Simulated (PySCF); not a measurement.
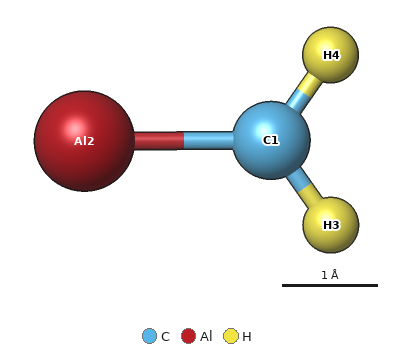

*The input geometry (ball-and-stick view, seen at a tilt; atoms are numbered from 1 in the order of the input). Sticks mark near contacts.*

# Single-point calculation of CH$_{2}$Al

CH$_{2}$Al, multiplicity 2, computed with B3LYP/cc-pVTZ, UKS (PySCF 2.14.0).

The geometry was optimised with PBE0-D4/def2-TZVP.

## The input (calc.py)
```python
from pyscf import gto, dft

mol = gto.M(
    atom=[
    ('C', (0.123110, -0.203317, 0.172469)),
    ('Al', (1.583236, 0.774672, -0.718598)),
    ('H', (-0.361864, -1.103129, -0.218428)),
    ('H', (-0.324220, 0.075344, 1.131615)),
],
    spin=1,
    verbose=3,
    basis='cc-pvtz',
    max_memory=1860,
)

myscf = dft.UKS(mol)
myscf.xc = 'b3lyp'
myscf.grids.level = 5
myscf.conv_tol = 1e-10
myscf.kernel()
if not myscf.converged:
    myscf = myscf.newton().run(myscf.mo_coeff, myscf.mo_occ)

etot = myscf.e_tot
print('Final energy', etot)
```

Run on 1 thread of Arm Neoverse V1, 24 GiB of memory available, shared host.

Launched with:
```bash
OMP_NUM_THREADS=1 python calc.py
```

## The program's output
```
WARN: HOMO -0.211079416528648 >= LUMO -0.211079416528646

WARN: HOMO -0.116656321135982 >= LUMO -0.116316506707687

converged SCF energy = -281.691159622487  <S^2> = 0.75341211  2S+1 = 2.0034092
Final energy -281.691159622487
```

## Summary

| quantity | value |
| --- | --- |
| outcome | converged |
| total energy | −281.691160 hartree |
| basis functions | 92 |
| ⟨S²⟩ | 0.753 |
| dipole moment | 0.95 D |
| wall time | 26 s |
| peak memory | 0.45 GiB |
